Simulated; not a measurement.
# Y on Cu(100): the work function

The potential energy of an electron, averaged over planes parallel to the surface, for a clean slab of Cu(100) and one with Y on its upper face (PBE). Zero is each slab's Fermi level.

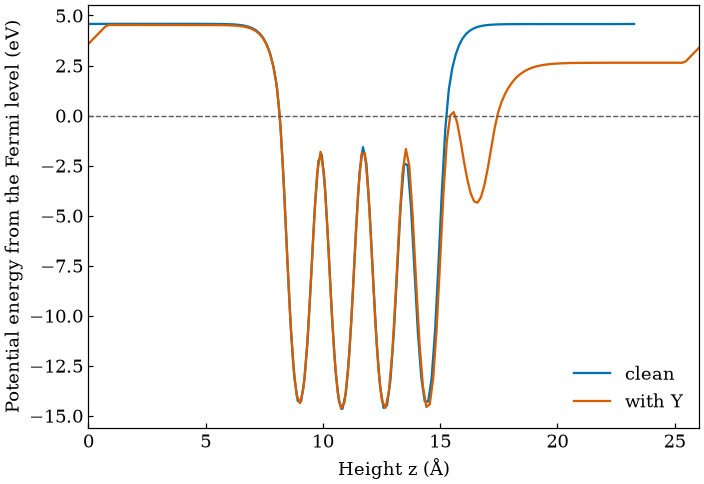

There is one Y atom to 26.1 Å² of surface. Y lowers the work function of the covered face from 4.57 to 2.64 eV; the bare lower face of the same slab stays at 4.53 eV. A drop means that the layer carries a dipole with its positive end outwards, of 0.28 e Å for each adsorbate. The slopes at the cell's edges are the counter-step of the dipole correction.

Unless a measurement is named, the values are calculated.

Measured cost of the runs behind these results (PBE, cutoff 420 eV), all on 4 threads of Arm Neoverse V1, shared host:

| run | formula | atoms | k-mesh | wall time |
| --- | --- | --- | --- | --- |
| relaxation of atoms | Cu | 4 | 12×12×1 | 21 s |
| relaxation of atoms and DOS | YCu16 | 17 | 6×6×1 | 7.7 min |
